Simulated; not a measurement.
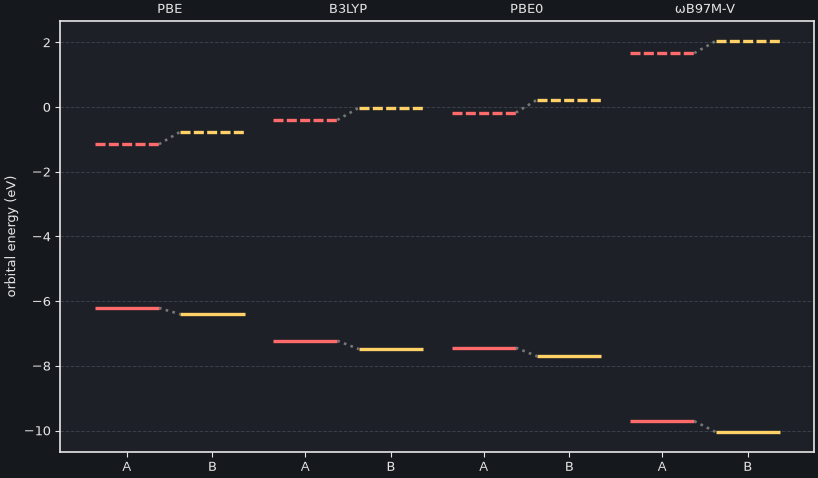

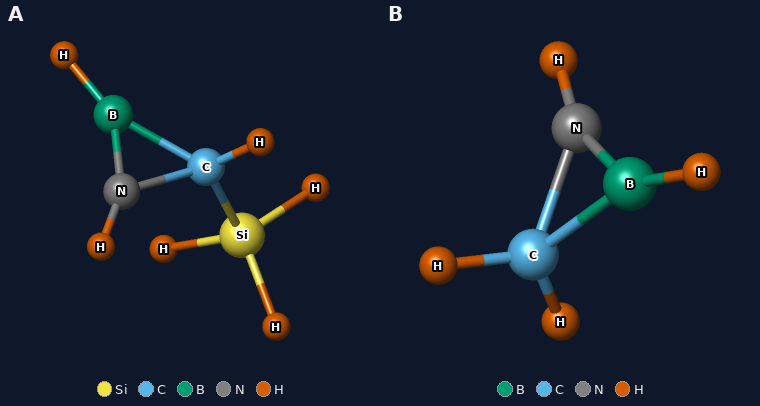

One change: A, CH₆BNSi (SMILES [SiH3][C@H]1BN1), becomes B, CH₄BN (SMILES B1CN1). SiH₃ on C is replaced by H. HOMO (solid) and LUMO (dashed) computed in def2-TZVPP at PBE0-D4/def2-TZVP geometries, both minima by their frequencies, gas phase. Empty levels above zero depend strongly on the basis.

### What does the change do to HOMO and LUMO?

PBE: the HOMO falls by 0.20 eV, the LUMO rises by 0.39 eV, and the separation goes from 5.06 to 5.65 eV. B3LYP: the HOMO falls by 0.26 eV, the LUMO rises by 0.38 eV, and the separation goes from 6.83 to 7.46 eV. PBE0: the HOMO falls by 0.27 eV, the LUMO rises by 0.40 eV, and the separation goes from 7.27 to 7.94 eV. ωB97M-V: the HOMO falls by 0.34 eV, the LUMO rises by 0.37 eV, and the separation goes from 11.38 to 12.09 eV.

### Do the functionals agree on the effect?

They agree on the direction for both levels; the HOMO shift lies between −0.34 and −0.20 eV and the LUMO shift between 0.37 and 0.40 eV, while the separations themselves differ by up to 6.4 eV between functionals.
